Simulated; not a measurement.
## Ta: single-point calculation

Ta (3 atoms in the cell), computed with DFT, PBEsol, PAW with the program's default frozen-core files, scalar-relativistic, no spin polarisation.

It belongs to a series of runs on one base structure; here: bulk in the slab's orientation, PAW files. Figures and captions count atoms from 1; the log counts them from 0 in places.

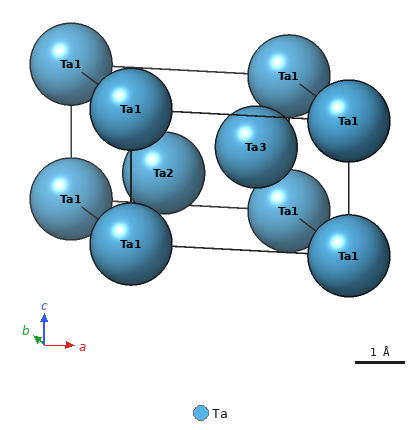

The structure as given in the input (spheres-only view of the cell of the calculation, seen slightly off an axis; atoms are numbered from 1 in the order of the input).

Input file:
```yaml
crystal:
  lattice:
    - [0.0, 3.2820482176, -3.2820482176]
    - [-3.2820482176, 0.0, 3.2820482176]
    - [1.6410241088, 1.6410241088, 1.6410241088]
  atoms:
    - { symbol: Ta, position: [0.0, 0.0, 0.0] }
    - { symbol: Ta, position: [0.333333333, 0.666666667, 0.333333333] }
    - { symbol: Ta, position: [0.666666667, 0.333333333, 0.666666667] }
kpoints:
  mp_grid: { grid: [9, 9, 13] }
scf:
  occupations: { method: fermi_dirac, width: 0.05 }
hamiltonian:
  xc: pbesol
  pseudopotentials: { kind: paw }
output:
  forces: true
  stress: true
  eigenvalues: true
```

Run on 1 thread of Intel Xeon (Granite Rapids), 32 GiB of memory available, shared host.

Run as:
```bash
dft run input.yaml --threads 1 --pin off --max-ram 3584MiB --backend cpu --events-out ev --progress --plain --runs-dir out
```

What the program printed:
```
Engine: dft, x86_64-unknown-linux-gnu
Pseudopotentials: kind: paw
Pseudopotential: Ta, paw, valence charge 13, recommended cutoff 420 eV (normal), Ta.paw
Functional definition: PBEsol
  exchange = pbesol_x
  correlation = pbesol_c
Crystal: 3 atoms, lattice volume = 53.031 Å³
Basis set: ecut = 420 eV, 1071 PW (Γ), exchange–correlation on 64×64×40 points (8 copies of the dense FFT grid, shifted against one another)
Bands: 24, of which v1, the nominal top of the filled ones, is band 20 counted from 1 (19 counted from 0)
Symmetry: 36 space group operations
Space group: Im-3m (ITA 229), of the structure as read, at distance tolerance 3.8e-5 Å
k-points: 126 of 1053
Non-local potential: Ta, projectors of the file, l = 0: 3, l = 1: 2, l = 2: 2, l = 3: 1
PAW form: soft (Blöchl's): semilocal exchange-correlation on the pseudo side does not see the compensation charge
PAW frozen core: Ta, regenerated for the run's functional, and the local potential with it (the file was generated under x = pbe(κ = 0.804, μ = 0.2195149727645171), c = pbe(β = 0.06672455060314922))
PAW one-centre angular grid: Ta, 590 points (default); XC on 64 Gauss nodes
Initial density: superposition of atomic densities (neutral atoms: chi_scale 0, normalization atom), corrected by the library's trained network
Initial wavefunctions: pseudopotential atomic-orbital guess
Functional: x = pbesol(κ = 0.804, μ = 0.12345679012345678), c = pbesol(β = 0.046)
SCF iter   1: F=—  HF=-29419.514977 eV  |F-HF|=—  |Δ(HF+E_count)|=         —  Δρ=2.14e-3  dr2=6.02e-4  ethr=1.77e-3  ⟨swp⟩=4.8  Hψ=12551  notcnv=0
preconditioner: auto → none  [metal: Δε(μ)=0.000 eV  Ē_g=4.473 eV  σ=0.050 eV  W_gap=0.00  n_scr=8 (ndim 8)  ℏωp=19.7 eV  f_vac=0.000  D(μ)=3.79/eV (n_scr^D=44)  sad-step TF]
SCF iter   2: F=—  HF=-29419.514623 eV  |F-HF|=—  |Δ(HF+E_count)|=   3.53e-4  Δρ=1.17e-3  dr2=2.09e-4  ethr=1.54e-6  ⟨swp⟩=2.0  Hψ=6421  notcnv=0
SCF iter   3: F=—  HF=-29419.514767 eV  |F-HF|=—  |Δ(HF+E_count)|=   1.43e-4  Δρ=2.30e-4  dr2=1.68e-5  ethr=5.35e-7  ⟨swp⟩=2.3  Hψ=3983  notcnv=0
SCF iter   4: F=—  HF=-29419.514751 eV  |F-HF|=—  |Δ(HF+E_count)|=   1.61e-5  Δρ=8.16e-5  dr2=1.29e-6  ethr=4.32e-8  ⟨swp⟩=2.0  Hψ=5050  notcnv=0
iter 5 did not close the SCF: its close was put off for the readings that it lacked (scf_convergence_deferred on its scf_iter line)
SCF iter   5: F=-29419.514750 eV  HF=-29419.514750 eV  |F-HF|=8.01e-9  |Δ(HF+E_count)|=   3.96e-7  Δρ=1.39e-5  dr2=1.98e-8  ethr=3.30e-9  ⟨swp⟩=2.7  Hψ=5306  notcnv=0
SCF iter   6: F=-29419.514750 eV  HF=-29419.514750 eV  |F-HF|=2.66e-10  |Δ(HF+E_count)|=   1.22e-8  Δρ=1.29e-6  dr2=3.41e-10  ethr=5.07e-11  ⟨swp⟩=2.0  Hψ=9896  notcnv=0
SCF 1 converged in 6 iterations: F = -29419.514750 eV  dr2 = 3.41e-10
  greatest PAW one-centre occupation: 1.000 electrons in one spin orbital (limit 2), on the Ta atom at site 2 (counted from 0), in its partial waves of l = 0
```

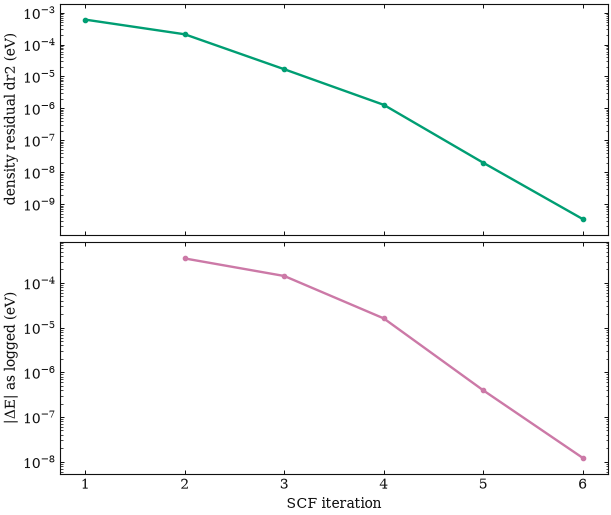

Convergence of the self-consistent field: density residual dr2 and size of the energy change against the SCF iteration. The residual falls at every step.

```
SCF converged after 6 iterations
Free energy (F): -29419.514750 eV
Harris-Foulkes:  -29419.514750 eV  (|F-HF|=2.66e-10)
Internal energy: -29419.483333 eV  (E = F + TS)
E sigma→0 (E₀):  -29419.499041 eV
Entropy (-TS):   -0.031418 eV (-10.473 meV/atom)
Fermi energy:    18.849717 eV
--- Per-component energies (eV) ---
  E_band       = -299.720463
  E_kinetic    = 1100.106877
  E_local      = -1617.973311  (includes V_loc(G=0)·N_el)
  E_nonlocal   = 53.321986
  E_hartree    = 561.477606
  E_xc         = -651.464041
  E_vxc        = -612.108361  (∫ρ·V_xc dr)
  E_paw        = -24818.020508  (= ΣΔE_a)
  E_vpaw       = -346.022694  (= ΣTr[D̂ρ^β])
  E_aug_tail   = 0.000415  (compensation charges beyond the density's cutoff)
  E_ewald      = -4047.573296
  E_core_change = 0.640939  (= ΣΔE_core)
  E_smearing   = -0.031418  (= −TS)
  E_closure    = 0.000000  (closes the sum)
  Σ components = -29419.514750   (vs F -29419.514750, Δ=0.00e0)
--- Forces (eV/Å), atoms counted from 1 ---
  atom   1  Ta     0.00000000     0.00000000     0.00000000
  atom   2  Ta     0.00000000     0.00000000     0.00000000
  atom   3  Ta     0.00000000     0.00000000    -0.00000000
  max |Σ_I F_I| component: 3.04e-27 eV/Å
--- Stress (GPa, compression-positive) ---
       -0.061046       0.013065       0.013065
        0.013065      -0.061046       0.013065
        0.013065       0.013065      -0.061046
  P = ⅓ Tr σ = -0.0610 GPa (-0.610 kbar)
--- Band table (eV; the first three rows and the last of 126) ---
  k-point 0: bands = ["-48.1262", "-47.9835", "-47.9835", "-14.9186", "-14.9186", "-14.9186", "-14.9186", "-14.2025", "-14.2025", "-14.0426", "-14.0426", "-14.0419", "10.8903", "16.3578", "16.3578", "17.8389", "17.8389", "17.8389", "17.8389", "19.5890", "19.5890", "19.5901", "22.9262", "22.9262"]
  k-point 1: bands = ["-48.1213", "-47.9891", "-47.9732", "-14.9475", "-14.9475", "-14.8677", "-14.8677", "-14.2762", "-14.2260", "-14.0995", "-14.0483", "-14.0483", "11.0703", "16.4401", "16.7841", "17.4701", "17.4701", "17.9578", "17.9578", "19.4965", "19.4965", "19.7993", "22.8313", "22.8313"]
  k-point 2: bands = ["-48.1077", "-47.9909", "-47.9590", "-14.9570", "-14.9570", "-14.7952", "-14.7952", "-14.4305", "-14.3366", "-14.2574", "-14.0662", "-14.0662", "11.5860", "16.8983", "16.8983", "16.9126", "17.7465", "17.8758", "17.8758", "19.2073", "19.2073", "20.4261", "22.6742", "22.6742"]
  k-point 125: bands = ["-47.9770", "-47.9770", "-47.9770", "-15.1988", "-15.1988", "-15.1988", "-14.5702", "-14.5702", "-14.5702", "-14.2768", "-14.2768", "-14.2768", "15.3885", "15.3885", "15.3885", "18.2415", "18.2415", "18.2415", "18.4990", "18.4990", "18.4990", "20.9724", "20.9724", "20.9724"]
```

Results in brief:

| quantity | value |
| --- | --- |
| outcome | converged |
| space group (tolerance 0.01 Å) | Im-3m (229) |
| electrons treated | 39 |
| free energy | −29419.5148 eV |
| Fermi energy | 18.850 eV |
| pressure | −0.06 GPa |
| largest force (length of the vector) | under 0.001 eV/Å |
| wall time | 3.6 s |
| peak memory | 0.46 GiB |

Notes:

Spin–orbit coupling is left out, which matters for Ta.
